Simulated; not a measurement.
# Geometry relaxation of CdSnS₂ (part 1 of 2)

CdSnS₂ (P1, 8 atoms in the cell), computed with DFT, PBEsol, plane waves, PAW, no spin polarisation.

The structure was built on a prototype by a generator; it need not be a known phase.

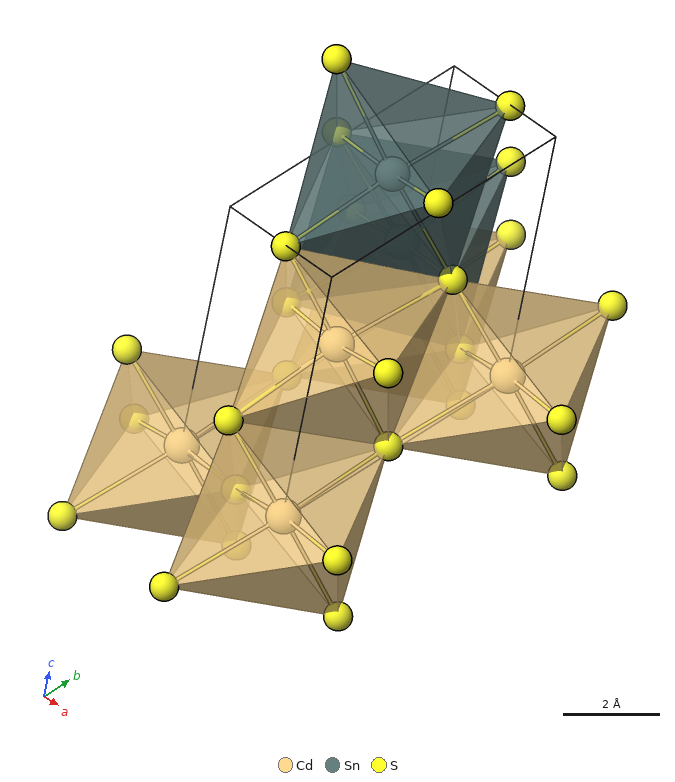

Figure 1. The structure as given in the input (polyhedral view of the cell of the calculation, set on other vectors, seen slightly off an axis; polyhedra are completed across the faces of the cell). An atom can appear more than once, as a periodic image.

### Summary

| quantity | value |
| --- | --- |
| outcome | converged |
| space group (tolerance 0.01 Å) | P1 (1) → Cc (9) |
| electrons treated | 92 |
| free energy | −31811.0034 eV |
| Fermi energy | 10.128 eV |
| pressure | 0.00 GPa |
| final volume | 175.65 Å³ |
| largest force (length of the vector) at the end | 0.004 eV/Å |
| final cell | a = 6.779 Å, b = 6.779 Å, c = 6.752 Å, α = 130.34°, β = 130.36°, γ = 73.16° |
| hardware | 4 threads of Arm Neoverse V1, 24 GiB of memory available, shared host |
| wall time | 70 s (CPU time 4.6 min) |
| peak memory | 0.68 GiB |

### Input
```yaml
crystal:
  lattice:
    - [-2.8020249859, 2.750132694, 5.4329215373]
    - [2.7586683703, -2.9001154148, 5.4874909527]
    - [2.8057938236, 2.9038842525, -5.5096801265]
  atoms:
    - { symbol: Cd, position: [0.0197242151, 0.0174536221, 0.0215473343] }
    - { symbol: Cd, position: [0.7551652575, 0.2347444889, 0.4895951878] }
    - { symbol: Sn, position: [0.2512246425, 0.7459488567, 0.5103596702] }
    - { symbol: Sn, position: [0.4903479721, 0.4881029444, -0.0109311916] }
    - { symbol: S, position: [0.2432113964, 0.2561306063, 0.0149006571] }
    - { symbol: S, position: [-0.0049519744, 0.4906959012, 0.511229596] }
    - { symbol: S, position: [0.7800673905, 0.7705011573, 0.0186901205] }
    - { symbol: S, position: [0.5023401566, 1.0097069923, 0.4869824303] }
kpoints:
  mp_grid: { grid: [4, 4, 4] }
hamiltonian:
  xc: pbesol
scf:
  occupations: { method: fermi_dirac, width: 0.05 }
relax:
  f_tol: 0.01
  cell: {}
  max_steps: 120
```

Run as:
```bash
dft run input.yaml --threads 4 --pin off --max-ram 4608MiB --backend cpu --events-out ev --progress --plain --runs-dir out
```

### Output
```
Engine: dft, aarch64-unknown-linux-gnu
Pseudopotentials: kind: paw
Pseudopotential: Cd, paw, valence charge 20, recommended cutoff 420 eV (normal), Cd.paw
Pseudopotential: Sn, paw, valence charge 14, recommended cutoff 420 eV (normal), Sn.paw
Pseudopotential: S, paw, valence charge 6, recommended cutoff 420 eV (normal), S.paw
Functional definition: PBEsol
  exchange = pbesol_x
  correlation = pbesol_c
Crystal: 8 atoms, lattice volume = 171.752 Å³
Basis set: ecut = 420 eV, 3379 PW (Γ), exchange–correlation on 90×96×96 points (8 copies of the dense FFT grid, shifted against one another)
Bands: 56, of which v1, the nominal top of the filled ones, is band 46 counted from 1 (45 counted from 0)
Symmetry: 1 space group operations
Space group: P1 (ITA 1), of the structure as read, at distance tolerance 5.6e-5 Å
k-points: 36 of 64 (time reversal used)
Non-local potential: Cd, projectors of the file, l = 0: 3, l = 1: 2, l = 2: 2, l = 3: 1
Non-local potential: Sn, projectors of the file, l = 0: 2, l = 1: 2, l = 2: 2, l = 3: 2
Non-local potential: S, projectors of the file, l = 0: 2, l = 1: 2, l = 2: 2
PAW form: soft (Blöchl's): semilocal exchange-correlation on the pseudo side does not see the compensation charge
PAW frozen core: Cd, regenerated for the run's functional, and the local potential with it (the file was generated under x = pbe(κ = 0.804, μ = 0.2195149727645171), c = pbe(β = 0.06672455060314922))
PAW frozen core: Sn, regenerated for the run's functional, and the local potential with it (the file was generated under x = pbe(κ = 0.804, μ = 0.2195149727645171), c = pbe(β = 0.06672455060314922))
PAW frozen core: S, regenerated for the run's functional, and the local potential with it (the file was generated under x = pbe(κ = 0.804, μ = 0.2195149727645171), c = pbe(β = 0.06672455060314922))
PAW one-centre angular grid: Cd, 590 points (default); XC on 64 Gauss nodes
PAW one-centre angular grid: Sn, 590 points (default); XC on 64 Gauss nodes
PAW one-centre angular grid: S, 110 points (default); XC on 64 Gauss nodes
Initial density: superposition of atomic densities (neutral atoms: chi_scale 0, normalization atom), corrected by the library's trained network
Initial wavefunctions: pseudopotential atomic-orbital guess
Functional: x = pbesol(κ = 0.804, μ = 0.12345679012345678), c = pbesol(β = 0.046)
SCF iter   1: F=—  HF=-31810.923343 eV  |F-HF|=—  |Δ(HF+E_count)|=         —  Δρ=5.81e-3  dr2=8.38e-2  ethr=1.77e-3  ⟨swp⟩=6.9  Hψ=7947  notcnv=0  defer=20
preconditioner: auto → Kerker (q_TF=auto, 2.459 Å⁻¹)  [metal: Δε(μ)=0.036 eV  Ē_g=13.944 eV  σ=0.050 eV  W_gap=0.18  n_scr=36 (ndim 8)  ℏωp=24.7 eV  f_vac=0.000  D(μ)=0.98/eV (n_scr^D=0)]
SCF iter   2: F=—  HF=-31810.904216 eV  |F-HF|=—  |Δ(HF+E_count)|=   1.91e-2  Δρ=2.70e-3  dr2=2.11e-2  ethr=9.11e-5  ⟨swp⟩=2.4  Hψ=3298  notcnv=0  defer=66
SCF iter   3: F=—  HF=-31810.897859 eV  |F-HF|=—  |Δ(HF+E_count)|=   6.36e-3  Δρ=5.98e-4  dr2=1.49e-3  ethr=2.30e-5  ⟨swp⟩=2.0  Hψ=2486  notcnv=0  defer=66
SCF iter   4: F=—  HF=-31810.897512 eV  |F-HF|=—  |Δ(HF+E_count)|=   3.47e-4  Δρ=2.38e-4  dr2=1.88e-4  ethr=1.61e-6  ⟨swp⟩=2.1  Hψ=2592  notcnv=0  defer=66
SCF iter   5: F=—  HF=-31810.897477 eV  |F-HF|=—  |Δ(HF+E_count)|=   3.51e-5  Δρ=6.97e-5  dr2=1.19e-5  ethr=2.04e-7  ⟨swp⟩=2.8  Hψ=3531  notcnv=0  defer=66
SCF iter   6: F=—  HF=-31810.897421 eV  |F-HF|=—  |Δ(HF+E_count)|=   5.62e-5  Δρ=1.72e-5  dr2=9.86e-7  ethr=1.30e-8  ⟨swp⟩=2.3  Hψ=3232  notcnv=0  defer=66
SCF iter   7: F=-31810.897421 eV  HF=-31810.897421 eV  |F-HF|=5.43e-8  |Δ(HF+E_count)|=   6.88e-8  Δρ=5.56e-6  dr2=9.76e-8  ethr=1.09e-10  ⟨swp⟩=3.1  Hψ=7961  notcnv=0
SCF 1 converged in 7 iterations: F = -31810.897421 eV  dr2 = 9.76e-8
  greatest PAW one-centre occupation: 1.000 electrons in one spin orbital (limit 2), on the Cd atom at site 1 (counted from 0), in its partial waves of l = 0
relax step   1: F+E_penalty+E_count = -31810.89742073 eV  Δ(F+E_penalty+E_count) = +0.000e0 eV  max|allowed force component| = 4.066e-1 eV/Å  Δτ_max = 0.0000 Å  P = +1.527 GPa  Ω = 171.752 Å³  (7 SCF iters, dr2 threshold 1.00e-7 eV, accepted)
Crystal: 8 atoms, lattice volume = 176.711 Å³
Basis set: ecut = 420 eV, 3459 PW (Γ), exchange–correlation on 90×96×96 points (8 copies of the dense FFT grid, shifted against one another)
Initial density: handed on by an earlier stage of this run
Initial wavefunctions: those handed on with the density
iter 1 solved again at ethr=5.99e-5 eV; its pass at ethr=3.10e-3 eV (dr2=5.51e-2 eV) is discarded
SCF iter   1: F=—  HF=-31810.976738 eV  |F-HF|=—  |Δ(HF+E_count)|=         —  Δρ=6.53e-3  dr2=5.63e-2  ethr=5.99e-5  ⟨swp⟩=2.4  Hψ=10298  notcnv=0
preconditioner: auto → Kerker (q_TF=auto, 2.447 Å⁻¹)  [metal: Δε(μ)=0.000 eV  Ē_g=13.882 eV  σ=0.050 eV  W_gap=0.00  n_scr=36 (ndim 8)  ℏωp=24.4 eV  f_vac=0.001  D(μ)=0.78/eV (n_scr^D=0)]
SCF iter   2: F=—  HF=-31810.967749 eV  |F-HF|=—  |Δ(HF+E_count)|=   8.99e-3  Δρ=3.63e-3  dr2=1.91e-2  ethr=5.99e-5  ⟨swp⟩=1.1  Hψ=2019  notcnv=0
SCF iter   3: F=—  HF=-31810.965147 eV  |F-HF|=—  |Δ(HF+E_count)|=   2.60e-3  Δρ=6.66e-4  dr2=1.65e-3  ethr=2.08e-5  ⟨swp⟩=2.0  Hψ=2878  notcnv=0
SCF iter   4: F=—  HF=-31810.964928 eV  |F-HF|=—  |Δ(HF+E_count)|=   2.19e-4  Δρ=2.86e-4  dr2=2.22e-4  ethr=1.80e-6  ⟨swp⟩=2.2  Hψ=3083  notcnv=0
SCF iter   5: F=—  HF=-31810.964838 eV  |F-HF|=—  |Δ(HF+E_count)|=   8.93e-5  Δρ=1.14e-4  dr2=2.90e-5  ethr=2.41e-7  ⟨swp⟩=2.0  Hψ=3525  notcnv=0
SCF iter   6: F=—  HF=-31810.964835 eV  |F-HF|=—  |Δ(HF+E_count)|=   3.25e-6  Δρ=3.72e-5  dr2=3.26e-6  ethr=3.15e-8  ⟨swp⟩=2.0  Hψ=3558  notcnv=0
SCF iter   7: F=-31810.964835 eV  HF=-31810.964835 eV  |F-HF|=1.16e-7  |Δ(HF+E_count)|=   2.73e-7  Δρ=1.14e-5  dr2=3.07e-7  ethr=8.70e-10  ⟨swp⟩=4.6  Hψ=6574  notcnv=0
SCF 2 converged in 7 iterations: F = -31810.964835 eV  dr2 = 3.07e-7
relax step   2: F+E_penalty+E_count = -31810.96483483 eV  Δ(F+E_penalty+E_count) = -6.741e-2 eV  max|allowed force component| = 2.789e-1 eV/Å  Δτ_max = 0.1516 Å  P = -0.682 GPa  Ω = 176.711 Å³  energy of the carried Pulay correction = -9.576e-4 eV  (7 SCF iters, dr2 threshold 8.00e-7 eV, accepted)
Crystal: 8 atoms, lattice volume = 174.239 Å³
Basis set: ecut = 420 eV, 3417 PW (Γ), exchange–correlation on 90×96×96 points (8 copies of the dense FFT grid, shifted against one another)
iter 1 solved again at ethr=2.60e-5 eV; its pass at ethr=3.10e-3 eV (dr2=2.40e-2 eV) is discarded
SCF iter   1: F=—  HF=-31811.007275 eV  |F-HF|=—  |Δ(HF+E_count)|=         —  Δρ=4.22e-3  dr2=2.42e-2  ethr=2.60e-5  ⟨swp⟩=2.4  Hψ=9731  notcnv=0
preconditioner: auto → Resta (q_TF=auto, 2.453 Å⁻¹)  ε∞=4.1  [insulator: Δε(μ)=0.254 eV  Ē_g=13.932 eV  σ=0.050 eV  W_gap=0.66  n_scr=36 (ndim 8)  ℏωp=24.5 eV  f_vac=0.000  D(μ)=1.04/eV (n_scr^D=0)  ε∞_Penn≈4.1]
SCF iter   2: F=—  HF=-31811.001279 eV  |F-HF|=—  |Δ(HF+E_count)|=   6.00e-3  Δρ=2.05e-3  dr2=4.06e-3  ethr=2.60e-5  ⟨swp⟩=2.1  Hψ=2719  notcnv=0
SCF iter   3: F=—  HF=-31811.000755 eV  |F-HF|=—  |Δ(HF+E_count)|=   5.24e-4  Δρ=4.59e-4  dr2=2.31e-4  ethr=4.41e-6  ⟨swp⟩=2.2  Hψ=3053  notcnv=0
SCF iter   4: F=—  HF=-31811.000773 eV  |F-HF|=—  |Δ(HF+E_count)|=   1.88e-5  Δρ=1.01e-4  dr2=2.24e-5  ethr=2.51e-7  ⟨swp⟩=2.8  Hψ=3384  notcnv=0
SCF iter   5: F=—  HF=-31811.000771 eV  |F-HF|=—  |Δ(HF+E_count)|=   2.52e-6  Δρ=2.81e-5  dr2=1.27e-6  ethr=2.43e-8  ⟨swp⟩=2.0  Hψ=3385  notcnv=0
SCF iter   6: F=-31811.000771 eV  HF=-31811.000772 eV  |F-HF|=4.40e-8  |Δ(HF+E_count)|=   6.00e-7  Δρ=8.31e-6  dr2=1.37e-7  ethr=8.70e-10  ⟨swp⟩=4.1  Hψ=6418  notcnv=0
SCF 3 converged in 6 iterations: F = -31811.000771 eV  dr2 = 1.37e-7
relax step   3: F+E_penalty+E_count = -31811.00077147 eV  Δ(F+E_penalty+E_count) = -3.594e-2 eV  max|allowed force component| = 9.516e-3 eV/Å  Δτ_max = 0.0739 Å  P = +0.156 GPa  Ω = 174.239 Å³  energy of the carried Pulay correction = -4.837e-4 eV  (6 SCF iters, dr2 threshold 8.00e-7 eV, accepted)
Crystal: 8 atoms, lattice volume = 174.979 Å³
Basis set: ecut = 420 eV, 3441 PW (Γ), exchange–correlation on 90×96×96 points (8 copies of the dense FFT grid, shifted against one another)
iter 1 solved again at ethr=2.54e-6 eV; its pass at ethr=3.10e-3 eV (dr2=2.33e-3 eV) is discarded
SCF iter   1: F=—  HF=-31811.001643 eV  |F-HF|=—  |Δ(HF+E_count)|=         —  Δρ=1.28e-3  dr2=2.49e-3  ethr=2.54e-6  ⟨swp⟩=2.6  Hψ=8550  notcnv=0
preconditioner: auto → Resta (q_TF=auto, 2.451 Å⁻¹)  ε∞=4.1  [insulator: Δε(μ)=0.280 eV  Ē_g=13.913 eV  σ=0.050 eV  W_gap=0.67  n_scr=36 (ndim 8)  ℏωp=24.5 eV  f_vac=0.000  D(μ)=0.99/eV (n_scr^D=0)  ε∞_Penn≈4.1]
SCF iter   2: F=—  HF=-31811.001071 eV  |F-HF|=—  |Δ(HF+E_count)|=   5.72e-4  Δρ=6.28e-4  dr2=4.48e-4  ethr=2.54e-6  ⟨swp⟩=2.8  Hψ=3452  notcnv=0
SCF iter   3: F=—  HF=-31811.001005 eV  |F-HF|=—  |Δ(HF+E_count)|=   6.66e-5  Δρ=1.43e-4  dr2=2.46e-5  ethr=4.87e-7  ⟨swp⟩=2.3  Hψ=2922  notcnv=0
SCF iter   4: F=—  HF=-31811.000958 eV  |F-HF|=—  |Δ(HF+E_count)|=   4.68e-5  Δρ=2.50e-5  dr2=9.97e-7  ethr=2.67e-8  ⟨swp⟩=2.2  Hψ=3222  notcnv=0
SCF iter   5: F=-31811.000958 eV  HF=-31811.000958 eV  |F-HF|=3.40e-8  |Δ(HF+E_count)|=   4.90e-8  Δρ=7.29e-6  dr2=7.86e-8  ethr=1.19e-10  ⟨swp⟩=5.0  Hψ=7157  notcnv=0
SCF 4 converged in 5 iterations: F = -31811.000958 eV  dr2 = 7.86e-8
relax step   4: F+E_penalty+E_count = -31811.00095781 eV  Δ(F+E_penalty+E_count) = -1.863e-4 eV  max|allowed force component| = 2.265e-2 eV/Å  Δτ_max = 0.0209 Å  P = -0.061 GPa  Ω = 174.979 Å³  energy of the carried Pulay correction = -6.262e-4 eV  (5 SCF iters, dr2 threshold 1.09e-7 eV, accepted)
Crystal: 8 atoms, lattice volume = 175.106 Å³
Basis set: ecut = 420 eV, 3435 PW (Γ), exchange–correlation on 90×96×96 points (8 copies of the dense FFT grid, shifted against one another)
iter 1 solved again at ethr=1.59e-5 eV; its pass at ethr=3.10e-3 eV (dr2=1.47e-2 eV) is discarded
SCF iter   1: F=—  HF=-31811.006132 eV  |F-HF|=—  |Δ(HF+E_count)|=         —  Δρ=3.15e-3  dr2=1.55e-2  ethr=1.59e-5  ⟨swp⟩=3.4  Hψ=9150  notcnv=0
preconditioner: auto → Resta (q_TF=auto, 2.451 Å⁻¹)  ε∞=4.1  [insulator: Δε(μ)=0.324 eV  Ē_g=13.920 eV  σ=0.050 eV  W_gap=0.69  n_scr=36 (ndim 8)  ℏωp=24.5 eV  f_vac=0.000  D(μ)=0.96/eV (n_scr^D=0)  ε∞_Penn≈4.1]
SCF iter   2: F=—  HF=-31811.002519 eV  |F-HF|=—  |Δ(HF+E_count)|=   3.61e-3  Δρ=1.54e-3  dr2=2.72e-3  ethr=1.59e-5  ⟨swp⟩=2.8  Hψ=3490  notcnv=0
SCF iter   3: F=—  HF=-31811.002132 eV  |F-HF|=—  |Δ(HF+E_count)|=   3.87e-4  Δρ=3.53e-4  dr2=1.46e-4  ethr=2.95e-6  ⟨swp⟩=2.2  Hψ=2886  notcnv=0
SCF iter   4: F=—  HF=-31811.002142 eV  |F-HF|=—  |Δ(HF+E_count)|=   9.49e-6  Δρ=6.16e-5  dr2=5.95e-6  ethr=1.59e-7  ⟨swp⟩=2.1  Hψ=3182  notcnv=0
SCF iter   5: F=—  HF=-31811.002077 eV  |F-HF|=—  |Δ(HF+E_count)|=   6.42e-5  Δρ=1.77e-5  dr2=4.57e-7  ethr=6.47e-9  ⟨swp⟩=2.0  Hψ=3372  notcnv=0
SCF iter   6: F=-31811.002078 eV  HF=-31811.002078 eV  |F-HF|=2.18e-8  |Δ(HF+E_count)|=   2.42e-7  Δρ=5.49e-6  dr2=4.50e-8  ethr=5.00e-11  ⟨swp⟩=5.0  Hψ=7118  notcnv=0
SCF 5 converged in 6 iterations: F = -31811.002078 eV  dr2 = 4.50e-8
  greatest PAW one-centre occupation: 1.000 electrons in one spin orbital (limit 2), on the Cd atom at site 0 (counted from 0), in its partial waves of l = 0
relax step   5: F+E_penalty+E_count = -31811.00207766 eV  Δ(F+E_penalty+E_count) = -1.120e-3 eV  max|allowed force component| = 5.832e-3 eV/Å  Δτ_max = 0.0512 Å  P = +0.042 GPa  Ω = 175.106 Å³  energy of the carried Pulay correction = -6.507e-4 eV  (6 SCF iters, dr2 threshold 4.60e-8 eV, accepted)
Crystal: 8 atoms, lattice volume = 175.595 Å³
iter 1 solved again at ethr=5.28e-6 eV; its pass at ethr=3.10e-3 eV (dr2=4.86e-3 eV) is discarded
SCF iter   1: F=—  HF=-31811.003989 eV  |F-HF|=—  |Δ(HF+E_count)|=         —  Δρ=1.78e-3  dr2=4.76e-3  ethr=5.28e-6  ⟨swp⟩=2.1  Hψ=10431  notcnv=0
preconditioner: auto → Resta (q_TF=auto, 2.450 Å⁻¹)  ε∞=4.1  [insulator: Δε(μ)=0.318 eV  Ē_g=13.913 eV  σ=0.050 eV  W_gap=0.54  n_scr=36 (ndim 8)  ℏωp=24.4 eV  f_vac=0.000  D(μ)=0.87/eV (n_scr^D=0)  ε∞_Penn≈4.1]
SCF iter   2: F=—  HF=-31811.002785 eV  |F-HF|=—  |Δ(HF+E_count)|=   1.20e-3  Δρ=8.61e-4  dr2=8.51e-4  ethr=5.17e-6  ⟨swp⟩=2.0  Hψ=2409  notcnv=0
SCF iter   3: F=—  HF=-31811.002682 eV  |F-HF|=—  |Δ(HF+E_count)|=   1.04e-4  Δρ=1.88e-4  dr2=4.29e-5  ethr=9.25e-7  ⟨swp⟩=2.1  Hψ=2948  notcnv=0
SCF iter   4: F=—  HF=-31811.002680 eV  |F-HF|=—  |Δ(HF+E_count)|=   1.94e-6  Δρ=3.31e-5  dr2=2.22e-6  ethr=4.67e-8  ⟨swp⟩=2.2  Hψ=2895  notcnv=0
SCF iter   5: F=—  HF=-31811.002605 eV  |F-HF|=—  |Δ(HF+E_count)|=   7.47e-5  Δρ=1.02e-5  dr2=1.66e-7  ethr=2.42e-9  ⟨swp⟩=2.0  Hψ=3332  notcnv=0
SCF iter   6: F=-31811.002605 eV  HF=-31811.002605 eV  |F-HF|=1.71e-8  |Δ(HF+E_count)|=   1.33e-8  Δρ=4.20e-6  dr2=2.87e-8  ethr=3.56e-11  ⟨swp⟩=5.0  Hψ=7052  notcnv=0
SCF 6 converged in 6 iterations: F = -31811.002605 eV  dr2 = 2.87e-8
relax step   6: F+E_penalty+E_count = -31811.00260492 eV  Δ(F+E_penalty+E_count) = -5.273e-4 eV  max|allowed force component| = 7.169e-3 eV/Å  Δτ_max = 0.0271 Å  P = +0.002 GPa  Ω = 175.595 Å³  energy of the carried Pulay correction = -7.445e-4 eV  (6 SCF iters, dr2 threshold 3.28e-8 eV, accepted)
Crystal: 8 atoms, lattice volume = 175.861 Å³
Basis set: ecut = 420 eV, 3447 PW (Γ), exchange–correlation on 90×96×96 points (8 copies of the dense FFT grid, shifted against one another)
iter 1 solved again at ethr=1.37e-5 eV; its pass at ethr=3.10e-3 eV (dr2=1.26e-2 eV) is discarded
SCF iter   1: F=—  HF=-31811.003173 eV  |F-HF|=—  |Δ(HF+E_count)|=         —  Δρ=2.90e-3  dr2=1.33e-2  ethr=1.37e-5  ⟨swp⟩=2.5  Hψ=8397  notcnv=0
preconditioner: auto → Kerker (q_TF=auto, 2.449 Å⁻¹)  [metal: Δε(μ)=0.064 eV  Ē_g=13.923 eV  σ=0.050 eV  W_gap=0.28  n_scr=36 (ndim 8)  ℏωp=24.4 eV  f_vac=0.000  D(μ)=0.81/eV (n_scr^D=0)]
SCF iter   2: F=—  HF=-31811.000531 eV  |F-HF|=—  |Δ(HF+E_count)|=   2.64e-3  Δρ=1.60e-3  dr2=4.31e-3  ethr=1.37e-5  ⟨swp⟩=1.2  Hψ=2259  notcnv=0
SCF iter   3: F=—  HF=-31810.999659 eV  |F-HF|=—  |Δ(HF+E_count)|=   8.72e-4  Δρ=2.65e-4  dr2=1.57e-4  ethr=4.68e-6  ⟨swp⟩=2.0  Hψ=2872  notcnv=0
SCF iter   4: F=—  HF=-31810.999640 eV  |F-HF|=—  |Δ(HF+E_count)|=   1.81e-5  Δρ=7.96e-5  dr2=1.75e-5  ethr=1.71e-7  ⟨swp⟩=2.9  Hψ=3548  notcnv=0
SCF iter   5: F=—  HF=-31810.999645 eV  |F-HF|=—  |Δ(HF+E_count)|=   4.89e-6  Δρ=3.03e-5  dr2=3.31e-6  ethr=1.91e-8  ⟨swp⟩=2.0  Hψ=2823  notcnv=0
SCF iter   6: F=—  HF=-31810.999575 eV  |F-HF|=—  |Δ(HF+E_count)|=   7.04e-5  Δρ=1.05e-5  dr2=2.66e-7  ethr=3.60e-9  ⟨swp⟩=2.9  Hψ=3494  notcnv=0
SCF iter   7: F=—  HF=-31810.999575 eV  |F-HF|=—  |Δ(HF+E_count)|=   1.50e-9  Δρ=3.90e-6  dr2=4.82e-8  ethr=2.89e-10  ⟨swp⟩=2.8  Hψ=3755  notcnv=0
SCF iter   8: F=—  HF=-31810.999575 eV  |F-HF|=—  |Δ(HF+E_count)|=   4.01e-9  Δρ=1.97e-6  dr2=9.16e-9  ethr=5.24e-11  ⟨swp⟩=2.0  Hψ=3598  notcnv=0
SCF iter   9: F=—  HF=-31810.999575 eV  |F-HF|=—  |Δ(HF+E_count)|=   1.56e-9  Δρ=5.62e-7  dr2=7.60e-10  ethr=9.95e-12  ⟨swp⟩=2.0  Hψ=3571  notcnv=0
SCF iter  10: F=-31810.999575 eV  HF=-31810.999575 eV  |F-HF|=3.64e-12  |Δ(HF+E_count)|=  1.06e-10  Δρ=1.43e-7  dr2=4.50e-11  ethr=1.00e-12  ⟨swp⟩=3.4  Hψ=7755  notcnv=0
SCF 7 converged in 10 iterations: F = -31810.999575 eV  dr2 = 4.50e-11
relax step   7: F+E_penalty+E_count = -31810.99957495 eV  Δ(F+E_penalty+E_count) = +3.030e-3 eV  max|allowed force component| = 7.072e-2 eV/Å  Δτ_max = 0.0459 Å  P = +0.218 GPa  Ω = 175.861 Å³  energy of the carried Pulay correction = -7.953e-4 eV  (10 SCF iters, rejected (line search))
Crystal: 8 atoms, lattice volume = 175.646 Å³
iter 1 solved again at ethr=1.24e-5 eV; its pass at ethr=3.10e-3 eV (dr2=1.14e-2 eV) is discarded
```
